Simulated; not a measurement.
# AlBiS3 (element-swapped structure): how the settings move a single-point run

Question: which choices in the input matter for AlBiS3 (element-swapped structure)?

Method: reference: DFT PBE, plane waves, PAW, scalar-relativistic, no spin polarisation.

## (1) Starting point

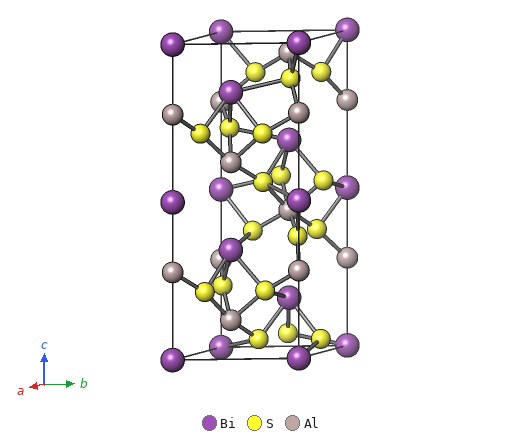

The starting structure, seen slightly off an axis (bismuth purple, sulfur yellow, aluminium light grey). Atoms on the faces are drawn again on the opposite ones. The cell drawn here is the conventional one.

As a file:

```
CELL_PARAMETERS angstrom
3.13331 5.42706 0.00000
-3.13331 5.42706 0.00000
0.00000 -3.61804 5.20459
ATOMIC_POSITIONS crystal
Bi 0.00000 0.00000 0.00000
Bi 0.50000 0.50000 0.50000
S 0.49070 0.43540 0.87430
S 0.94820 0.49070 0.87430
S 0.43540 0.94820 0.87430
S 0.44820 0.93540 0.37430
S 0.93540 0.99070 0.37430
S 0.99070 0.44820 0.37430
Al 0.22220 0.22220 0.66660
Al 0.72220 0.72220 0.16660
```

## (2) The reference run

input.yaml reads:

```yaml
crystal:
  lattice:
    - [3.133314, 5.427053, 0.0]
    - [-3.133314, 5.427053, 0.0]
    - [0.0, -3.618035, 5.204586]
  atoms:
    - { symbol: Bi, position: [0.0, 0.0, 0.0] }
    - { symbol: Bi, position: [0.5, 0.5, 0.5] }
    - { symbol: S, position: [0.4907, 0.4354, 0.8743] }
    - { symbol: S, position: [0.9482, 0.4907, 0.8743] }
    - { symbol: S, position: [0.4354, 0.9482, 0.8743] }
    - { symbol: S, position: [0.4482, 0.9354, 0.3743] }
    - { symbol: S, position: [0.9354, 0.9907, 0.3743] }
    - { symbol: S, position: [0.9907, 0.4482, 0.3743] }
    - { symbol: Al, position: [0.2222, 0.2222, 0.6666] }
    - { symbol: Al, position: [0.7222, 0.7222, 0.1666] }
  symmetry: { tolerance: 0.0003 }
kpoints:
  mp_grid: { grid: [4, 4, 4], shift: [0, 0, 0] }
magnetization:
  spin_polarized: false
scf:
  occupations: { method: fermi_dirac }
hamiltonian:
  pseudopotentials: { kind: paw }
  xc: pbe
basis:
  ecutwfc: 420
output:
  forces: true
  stress: true
  eigenvalues: true
```

The run is started by

```bash
> dft run input.yaml --threads 1 --pin off --max-ram 2560MiB --backend cpu --events-out ev --progress --plain --runs-dir out
```

Log (excerpt; [...] marks lines left out):

```text
Warning: crystal.lattice misses the space group found at crystal.symmetry.tolerance 3.0e-4 in a digit that the deck types, which is why this is a warning: making the lattice exact moves one of its numbers by a whole unit of that number's last typed decimal, or more. The operation that it [...]
Warning: RAYON_NUM_THREADS=1 ignored (pool sized by the plan → 1); use --threads N
[...]
Pseudopotentials: kind: paw
Pseudopotential: Bi, paw, valence charge 15, recommended cutoff 420 eV (normal), Bi.paw
Pseudopotential: S, paw, valence charge 6, recommended cutoff 420 eV (normal), S.paw
Pseudopotential: Al, paw, valence charge 3, recommended cutoff 420 eV (normal), Al.paw
Functional definition: PBE
[...]
Crystal: 10 atoms, lattice volume = 177.004 Å³
Basis set: ecut = 420 eV, 3491 PW (Γ), exchange–correlation on 90×90×90 points (8 copies of the dense FFT grid, shifted against one another)
Bands: 46, of which v1, the nominal top of the filled ones, is band 36 counted from 1 (35 counted from 0)
Symmetry: 6 space group operations
Space group: R3c (ITA 161), of the structure as read, at distance tolerance 1.7e-3 Å
k-points: 13 of 64 (time reversal used)
[...]
SCF iter   1: F=—  HF=-31283.294142 eV  |F-HF|=—  |Δ(HF+E_count)|=         —  Δρ=3.53e-3  dr2=1.47e-2  ethr=1.77e-3  ⟨swp⟩=8.8  Hψ=2912  notcnv=0
[...]
SCF iter   7: F=-31283.287210 eV  HF=-31283.287210 eV  |F-HF|=3.99e-9  |Δ(HF+E_count)|=   6.09e-9  Δρ=2.55e-6  dr2=1.08e-8  ethr=1.39e-10  ⟨swp⟩=8.5  Hψ=2401  notcnv=0
[...]
SCF converged after 7 iterations
Free energy (F): -31283.287210 eV
[...]
E sigma→0 (E₀):  -31283.282205 eV
Entropy (-TS):   -0.010010 eV (-1.001 meV/atom)
Fermi energy:    10.797484 eV
[...]
--- Forces (eV/Å), atoms counted from 1 ---
  atom   1  Bi    -0.00000000    -0.00000002    -0.62408505
  atom   2  Bi     0.00000000    -0.00000002    -0.62408505
  atom   3  S      0.68844372     0.60037289     0.58109898
  atom   4  S     -0.86416001     0.29602333     0.58109899
  atom   5  S      0.17571630    -0.89639616     0.58109903
  atom   6  S     -0.17571630    -0.89639616     0.58109903
  atom   7  S     -0.68844372     0.60037289     0.58109898
  atom   8  S      0.86416001     0.29602333     0.58109899
[...]
--- Stress (GPa, compression-positive) ---
       21.957996       0.000000       0.000000
        0.000000      21.957996      -0.000000
       -0.000000      -0.000000      21.710360
  P = ⅓ Tr σ = 21.8755 GPa (218.755 kbar)
--- Band table (eV; the first three rows and the last of 13) ---
[...]
```

Run time: 15 s. Hardware: 1 thread of Arm Neoverse N1, shared host; peak memory 0.4 GiB.

## (3) Changed: preconditioner none

input.yaml, as its differences from that of step 2:

```diff
@@ -23,2 +23,3 @@
   occupations: { method: fermi_dirac }
+  mixing: { preconditioner: none }
 hamiltonian:
```

The run is started by

```bash
> dft run input.yaml --threads 1 --pin off --max-ram 2560MiB --backend cpu --events-out ev --progress --plain --runs-dir out
```

Log (excerpt; [...] marks lines left out):

```text
Warning: crystal.lattice misses the space group found at crystal.symmetry.tolerance 3.0e-4 in a digit that the deck types, which is why this is a warning: making the lattice exact moves one of its numbers by a whole unit of that number's last typed decimal, or more. The operation that it [...]
Warning: RAYON_NUM_THREADS=1 ignored (pool sized by the plan → 1); use --threads N
[...]
Pseudopotentials: kind: paw
Pseudopotential: Bi, paw, valence charge 15, recommended cutoff 420 eV (normal), Bi.paw
Pseudopotential: S, paw, valence charge 6, recommended cutoff 420 eV (normal), S.paw
Pseudopotential: Al, paw, valence charge 3, recommended cutoff 420 eV (normal), Al.paw
Functional definition: PBE
[...]
Crystal: 10 atoms, lattice volume = 177.004 Å³
Basis set: ecut = 420 eV, 3491 PW (Γ), exchange–correlation on 90×90×90 points (8 copies of the dense FFT grid, shifted against one another)
Bands: 46, of which v1, the nominal top of the filled ones, is band 36 counted from 1 (35 counted from 0)
Symmetry: 6 space group operations
[...]
SCF iter   7: F=-31283.287210 eV  HF=-31283.287210 eV  |F-HF|=1.75e-9  |Δ(HF+E_count)|=   1.80e-7  Δρ=4.26e-6  dr2=3.03e-8  ethr=1.39e-10  ⟨swp⟩=9.0  Hψ=2430  notcnv=0
[...]
SCF converged after 7 iterations
Free energy (F): -31283.287210 eV
[...]
E sigma→0 (E₀):  -31283.282204 eV
Entropy (-TS):   -0.010012 eV (-1.001 meV/atom)
Fermi energy:    10.797494 eV
[...]
--- Forces (eV/Å), atoms counted from 1 ---
  atom   1  Bi     0.00000000    -0.00000002    -0.62408102
  atom   2  Bi     0.00000000    -0.00000002    -0.62408102
  atom   3  S      0.68845713     0.60035639     0.58108625
  atom   4  S     -0.86415244     0.29604319     0.58108626
  atom   5  S      0.17569531    -0.89639953     0.58108630
  atom   6  S     -0.17569531    -0.89639953     0.58108630
  atom   7  S     -0.68845713     0.60035639     0.58108625
  atom   8  S      0.86415244     0.29604319     0.58108626
[...]
--- Stress (GPa, compression-positive) ---
       21.958075       0.000000       0.000000
        0.000000      21.958075      -0.000000
        0.000000      -0.000000      21.710421
  P = ⅓ Tr σ = 21.8755 GPa (218.755 kbar)
--- Band table (eV; the first three rows and the last of 13) ---
[...]
```

Run time: 15 s. Hardware: 1 thread of Arm Neoverse N1, shared host; peak memory 0.4 GiB.

Energy and cycle count are those of the reference, so the change (mixing) left the result and the number of cycles as they were.

## (4) Changed: xc lda

input.yaml, as its differences from that of step 2:

```diff
@@ -25,3 +25,3 @@
   pseudopotentials: { kind: paw }
-  xc: pbe
+  xc: lda
 basis:
```

The run is started by

```bash
> dft run input.yaml --threads 1 --pin off --max-ram 2560MiB --backend cpu --events-out ev --progress --plain --runs-dir out
```

Log:

```text
Warning: crystal.lattice misses the space group found at crystal.symmetry.tolerance 3.0e-4 in a digit that the deck types, which is why this is a warning: making the lattice exact moves one of its numbers by a whole unit of that number's last typed decimal, or more. The operation that it misses by the most changes a squared length by the fraction 1.93e-6. The run uses the lattice that is a stretch of the typed one, with no rotation, onto the one that keeps every operation to a double's rounding (on a very oblique basis the stretch itself rounds by more); the deck's lattice vector that moved farthest moved by 3.49e-6 Å. To run the lattice as typed, set crystal.symmetry.tolerance under 1.93e-6, the least fraction by which an operation that the lattice misses changes a squared length (the same key also sets how far an atom may lie from its image, so lowering it can lose operations that the atoms keep only within it), or set crystal.symmetry.detect: false (a key that needs symmetry detection or time reversal refuses this as the deck is read). crystal.lattice made exact, in Å and degrees: [[3.133312255228669, 5.4270560220342725, -1.7379088147927635e-7], [-3.133312255228669, 5.4270560220342725, -1.7379088147927635e-7], [0.0, -3.618037181356135, 5.204586115860596]]. Pasted over the deck's crystal.lattice, beside positions in fractional coordinates, it runs the same cell (given as lengths and angles, that cell in the form's own orientation, a rigid turn of the misfit's size from the one run here, for which a checkpoint.post_process_only pass over this run's state can be refused: where this run relaxes nothing, give such a pass this deck's own crystal.lattice, as typed; behind a relaxation, as crystal.lattice, the state's own cell, identity.cell in its checkpoint.json), and a matrix so pasted ends this notice, except on a very skew basis of the lattice, where the rounding of the pasted numbers themselves can read as a misfit: the cell is then moved again, and that move is told again. The lattice as run is in this notice's lattice.as_run_ang field (Run.prep()["deck_notices"] in Python, the deck_notice line of an events file, deck_notices of dft run --dry-run=json, or deck_notices in record.json in the deck's checkpoint.write directory).
Warning: RAYON_NUM_THREADS=1 ignored (pool sized by the plan → 1); use --threads N
Engine: dft, aarch64-unknown-linux-gnu
Pseudopotentials: kind: paw
Pseudopotential: Bi, paw, valence charge 15, recommended cutoff 420 eV (normal), Bi.paw
Pseudopotential: S, paw, valence charge 6, recommended cutoff 420 eV (normal), S.paw
Pseudopotential: Al, paw, valence charge 3, recommended cutoff 420 eV (normal), Al.paw
Functional definition: SPW92
  exchange = slater_x
  correlation = pw_c
Crystal: 10 atoms, lattice volume = 177.004 Å³
Basis set: ecut = 420 eV, 3491 PW (Γ)
Bands: 46, of which v1, the nominal top of the filled ones, is band 36 counted from 1 (35 counted from 0)
Symmetry: 6 space group operations
Space group: R3c (ITA 161), of the structure as read, at distance tolerance 1.7e-3 Å
k-points: 13 of 64 (time reversal used)
Non-local potential: Bi, projectors of the file, l = 0: 2, l = 1: 2, l = 2: 2, l = 3: 2
Non-local potential: S, projectors of the file, l = 0: 2, l = 1: 2, l = 2: 2
Non-local potential: Al, projectors of the file, l = 0: 2, l = 1: 2, l = 2: 1
PAW form: soft (Blöchl's): semilocal exchange-correlation on the pseudo side does not see the compensation charge
PAW frozen core: Bi, regenerated for the run's functional, and the local potential with it (the file was generated under x = pbe(κ = 0.804, μ = 0.2195149727645171), c = pbe(β = 0.06672455060314922))
PAW frozen core: S, regenerated for the run's functional, and the local potential with it (the file was generated under x = pbe(κ = 0.804, μ = 0.2195149727645171), c = pbe(β = 0.06672455060314922))
PAW frozen core: Al, regenerated for the run's functional, and the local potential with it (the file was generated under x = pbe(κ = 0.804, μ = 0.2195149727645171), c = pbe(β = 0.06672455060314922))
PAW one-centre angular grid: Bi, 590 points (default); XC on 64 Gauss nodes
PAW one-centre angular grid: S, 110 points (default); XC on 64 Gauss nodes
PAW one-centre angular grid: Al, 110 points (default); XC on 64 Gauss nodes
Initial density: superposition of atomic densities (neutral atoms: chi_scale 0, normalization atom), corrected by the library's trained network
Initial wavefunctions: pseudopotential atomic-orbital guess
Functional: x = slater, c = lda
SCF iter   1: F=—  HF=-30419.192141 eV  |F-HF|=—  |Δ(HF+E_count)|=         —  Δρ=6.52e-3  dr2=7.80e-2  ethr=1.77e-3  ⟨swp⟩=8.9  Hψ=2953  notcnv=0
preconditioner: auto → Resta (q_TF=auto, 2.348 Å⁻¹)  ε∞=3.7  [insulator: Δε(μ)=0.282 eV  Ē_g=14.434 eV  σ=0.100 eV  W_gap=0.55  n_scr=44 (ndim 8)  ℏωp=23.7 eV  f_vac=0.000  D(μ)=0.47/eV (n_scr^D=0)  ε∞_Penn≈3.7]
SCF iter   2: F=—  HF=-30419.170549 eV  |F-HF|=—  |Δ(HF+E_count)|=   2.16e-2  Δρ=3.36e-3  dr2=1.36e-2  ethr=1.08e-4  ⟨swp⟩=1.0  Hψ=702  notcnv=0
SCF iter   3: F=—  HF=-30419.166110 eV  |F-HF|=—  |Δ(HF+E_count)|=   4.44e-3  Δρ=6.11e-4  dr2=5.64e-4  ethr=1.89e-5  ⟨swp⟩=2.1  Hψ=1059  notcnv=0
SCF iter   4: F=—  HF=-30419.165956 eV  |F-HF|=—  |Δ(HF+E_count)|=   1.54e-4  Δρ=1.56e-4  dr2=2.61e-5  ethr=7.83e-7  ⟨swp⟩=2.5  Hψ=963  notcnv=0
SCF iter   5: F=—  HF=-30419.166042 eV  |F-HF|=—  |Δ(HF+E_count)|=   8.65e-5  Δρ=1.75e-5  dr2=5.17e-7  ethr=3.63e-8  ⟨swp⟩=2.4  Hψ=971  notcnv=0
SCF iter   6: F=-30419.166042 eV  HF=-30419.166042 eV  |F-HF|=2.29e-8  |Δ(HF+E_count)|=   6.38e-8  Δρ=5.00e-6  dr2=4.10e-8  ethr=1.39e-10  ⟨swp⟩=9.4  Hψ=2940  notcnv=0
SCF 1 converged in 6 iterations: F = -30419.166042 eV  dr2 = 4.10e-8
SCF converged after 6 iterations
Free energy (F): -30419.166042 eV
Harris-Foulkes:  -30419.166042 eV  (|F-HF|=2.29e-8)
Internal energy: -30419.150018 eV  (E = F + TS)
E sigma→0 (E₀):  -30419.158030 eV
Entropy (-TS):   -0.016025 eV (-1.602 meV/atom)
Fermi energy:    10.489565 eV
--- Per-component energies (eV) ---
  E_band       = -62.673338
  E_kinetic    = 1332.657523
  E_local      = -3558.736376  (includes V_loc(G=0)·N_el)
  E_nonlocal   = 1333.231603
  E_hartree    = 1174.254224
  E_xc         = -974.621071
  E_vxc        = -896.416541  (∫ρ·V_xc dr)
  E_paw        = -25007.359212  (= ΣΔE_a)
  E_vpaw       = -621.914864  (= ΣTr[D̂ρ^β])
  E_aug_tail   = -0.001044  (compensation charges beyond the density's cutoff)
  E_ewald      = -4719.596514
  E_core_change = 1.020849  (= ΣΔE_core)
  E_smearing   = -0.016025  (= −TS)
  E_closure    = -0.000000  (closes the sum)
  Σ components = -30419.166042   (vs F -30419.166042, Δ=0.00e0)
--- Forces (eV/Å), atoms counted from 1 ---
  atom   1  Bi     0.00000000    -0.00000001    -0.37629197
  atom   2  Bi    -0.00000000    -0.00000001    -0.37629197
  atom   3  S      0.68615786     0.65568410     0.48225326
  atom   4  S     -0.91091800     0.26638811     0.48225328
  atom   5  S      0.22476014    -0.92207216     0.48225332
  atom   6  S     -0.22476014    -0.92207216     0.48225332
  atom   7  S     -0.68615786     0.65568410     0.48225326
  atom   8  S      0.91091800     0.26638811     0.48225328
  atom   9  Al     0.00000000    -0.00000003    -1.07047429
  atom  10  Al     0.00000000    -0.00000003    -1.07047429
  max |Σ_I F_I| component: 1.28e-5 eV/Å
--- Stress (GPa, compression-positive) ---
       15.502638       0.000000      -0.000000
        0.000000      15.502638      -0.000000
        0.000000      -0.000000      15.265821
  P = ⅓ Tr σ = 15.4237 GPa (154.237 kbar)
--- Band table (eV; the first three rows and the last of 13) ---
  k-point 0: bands = ["-13.0953", "-13.0953", "-13.0832", "-13.0832", "-13.0716", "-13.0690", "-13.0690", "-13.0585", "-13.0495", "-13.0495", "-5.8689", "-3.2480", "-2.7379", "-2.7379", "-1.7396", "-1.7396", "-1.0173", "0.1643", "0.8851", "3.6209", "3.6209", "3.6482", "3.9151", "3.9151", "4.6381", "7.9237", "7.9237", "8.2750", "8.4853", "8.4853", "8.7094", "8.7094", "8.7433", "10.0593", "10.0593", "10.2578", "11.5083", "12.6392", "12.6392", "13.0768", "14.1231", "14.2375", "14.2375", "14.6378", "14.6378", "14.8539"]
  k-point 1: bands = ["-13.0927", "-13.0927", "-13.0837", "-13.0837", "-13.0695", "-13.0671", "-13.0671", "-13.0602", "-13.0528", "-13.0528", "-5.6057", "-3.8455", "-2.6478", "-2.6478", "-1.9635", "-1.9635", "-0.9608", "-0.1948", "1.5644", "3.8717", "4.0756", "4.0756", "4.4553", "4.4553", "5.4880", "7.1596", "7.1596", "7.3590", "7.8723", "7.8723", "8.5767", "8.5767", "8.9482", "9.5681", "9.5681", "10.0624", "11.7921", "12.3346", "12.7430", "13.1108", "13.1108", "13.9140", "13.9140", "14.3031", "15.1956", "15.1956"]
  k-point 2: bands = ["-13.0873", "-13.0873", "-13.0873", "-13.0873", "-13.0647", "-13.0647", "-13.0604", "-13.0604", "-13.0604", "-13.0604", "-4.8613", "-4.8613", "-2.3673", "-2.3673", "-2.3673", "-2.3673", "-0.7081", "-0.7081", "2.9872", "2.9872", "5.0609", "5.0609", "5.0609", "5.0609", "6.4381", "6.4381", "6.4381", "6.4381", "7.0011", "7.0011", "8.9944", "8.9944", "8.9944", "8.9944", "9.4373", "9.4373", "10.5833", "10.5833", "13.4423", "13.4423", "13.4423", "13.4423", "13.4698", "13.4698", "16.3108", "16.3108"]
  k-point 12: bands = ["-13.0919", "-13.0884", "-13.0872", "-13.0832", "-13.0677", "-13.0667", "-13.0639", "-13.0594", "-13.0589", "-13.0535", "-5.1395", "-4.1520", "-3.2446", "-2.7243", "-2.3641", "-2.0939", "-0.5036", "-0.0648", "2.3807", "3.7942", "4.2595", "4.4066", "5.1363", "5.4046", "6.0968", "6.2357", "6.8173", "7.3019", "7.3767", "7.5510", "8.0157", "8.3480", "8.7096", "9.0698", "9.2516", "9.4537", "11.1800", "11.9265", "12.4074", "12.5224", "13.2567", "13.7526", "14.3502", "14.8849", "15.5298", "15.8414"]
```

Wall time 13 s (1 thread of Arm Neoverse N1, shared host); peak memory 0.37 GiB.

Total energies don't compare across a change of functional; the pressure goes from 21.9 to 15.4 GPa, the gap on the mesh goes from 0.46 to 0.33 eV and the largest force goes from 1.12 to 1.07 eV/Å. At this fixed cell a lower pressure means that this functional prefers a smaller volume than the reference.

## (5) Changed: occupations.width 0.025

input.yaml, as its differences from that of step 2:

```diff
@@ -22,3 +22,3 @@
 scf:
-  occupations: { method: fermi_dirac }
+  occupations: { method: fermi_dirac, width: 0.025 }
 hamiltonian:
```

The run is started by

```bash
> dft run input.yaml --threads 1 --pin off --max-ram 2560MiB --backend cpu --events-out ev --progress --plain --runs-dir out
```

Log (excerpt; [...] marks lines left out):

```text
Warning: crystal.lattice misses the space group found at crystal.symmetry.tolerance 3.0e-4 in a digit that the deck types, which is why this is a warning: making the lattice exact moves one of its numbers by a whole unit of that number's last typed decimal, or more. The operation that it [...]
Warning: RAYON_NUM_THREADS=1 ignored (pool sized by the plan → 1); use --threads N
[...]
Pseudopotentials: kind: paw
Pseudopotential: Bi, paw, valence charge 15, recommended cutoff 420 eV (normal), Bi.paw
Pseudopotential: S, paw, valence charge 6, recommended cutoff 420 eV (normal), S.paw
Pseudopotential: Al, paw, valence charge 3, recommended cutoff 420 eV (normal), Al.paw
Functional definition: PBE
[...]
Crystal: 10 atoms, lattice volume = 177.004 Å³
Basis set: ecut = 420 eV, 3491 PW (Γ), exchange–correlation on 90×90×90 points (8 copies of the dense FFT grid, shifted against one another)
Bands: 46, of which v1, the nominal top of the filled ones, is band 36 counted from 1 (35 counted from 0)
Symmetry: 6 space group operations
[...]
SCF iter   7: F=-31283.284752 eV  HF=-31283.284752 eV  |F-HF|=2.20e-9  |Δ(HF+E_count)|=   5.40e-9  Δρ=2.27e-6  dr2=8.34e-9  ethr=1.39e-10  ⟨swp⟩=9.4  Hψ=2436  notcnv=0
[...]
SCF converged after 7 iterations
Free energy (F): -31283.284752 eV
[...]
E sigma→0 (E₀):  -31283.284750 eV
Entropy (-TS):   -0.000003 eV (-0.000 meV/atom)
Fermi energy:    10.747733 eV
[...]
--- Forces (eV/Å), atoms counted from 1 ---
  atom   1  Bi    -0.00000000    -0.00000002    -0.60961577
  atom   2  Bi     0.00000000    -0.00000002    -0.60961577
  atom   3  S      0.69242871     0.60392344     0.57658316
  atom   4  S     -0.86922738     0.29769916     0.57658317
  atom   5  S      0.17679867    -0.90162255     0.57658321
  atom   6  S     -0.17679867    -0.90162255     0.57658321
  atom   7  S     -0.69242871     0.60392344     0.57658316
  atom   8  S      0.86922738     0.29769916     0.57658317
[...]
--- Stress (GPa, compression-positive) ---
       21.983759      -0.000000       0.000000
        0.000000      21.983759      -0.000000
       -0.000000      -0.000000      21.705139
  P = ⅓ Tr σ = 21.8909 GPa (218.909 kbar)
--- Band table (eV; the first three rows and the last of 13) ---
[...]
```

It took 14 s on 1 thread of Arm Neoverse N1, shared host; peak memory 0.4 GiB.

Changing the smearing leaves the energy as it was (-0.3 meV/atom).

(Part 1 of 2 ends here.)
